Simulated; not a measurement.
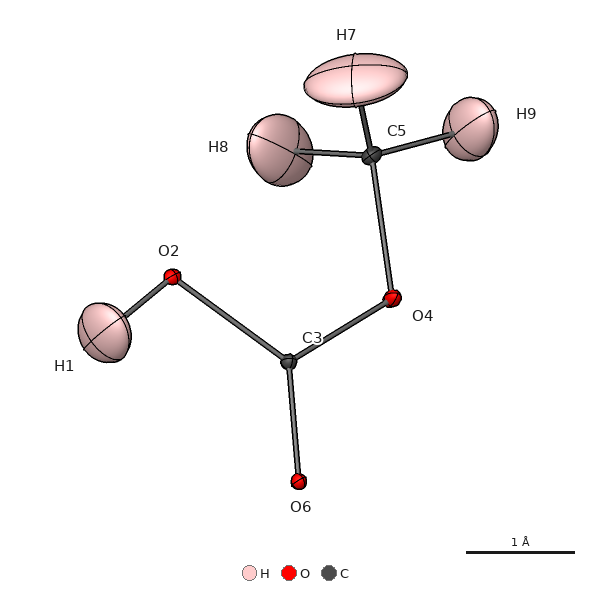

Displacement ellipsoids at the 50 % level, enlarged 1.5 times, from the internal vibrations of the free molecule (harmonic, no overall translation or rotation; no half-axis is drawn under 0.075 Å). Vibrations computed with RKS PBE0-D4/def2-TZVP. Temperature: 0 K (zero-point motion alone).

### Which atom moves most?

H7, H8, with U_eq = 0.0230 Å².

### Does H7 move more along its bond or across it?

Across it: the root-mean-square amplitude is 0.081 Å along the bond and up to 0.209 Å across, since bending and torsion are softer than stretching.

Give the displacement parameters, one line for each set of equivalent atoms.

```csv
atom,U_eq (Å²),rms amplitudes (Å)
H1,0.0160,"0.074, 0.125, 0.165"
O2,0.0011,"0.029, 0.030, 0.039"
C3,0.0011,"0.029, 0.032, 0.038"
O4,0.0017,"0.027, 0.034, 0.056"
C5,0.0016,"0.032, 0.043, 0.043"
O6,0.0011,"0.028, 0.031, 0.040"
"H7, H8",0.0230,"0.078, 0.138, 0.209"
H9,0.0198,"0.081, 0.119, 0.196"
```

Time and hardware: the PBE0-D4/def2-TZVP vibrational analysis behind this (9 atoms in its input) needed 82 s of wall time on 4 threads (processor not recorded). The program was a development build.
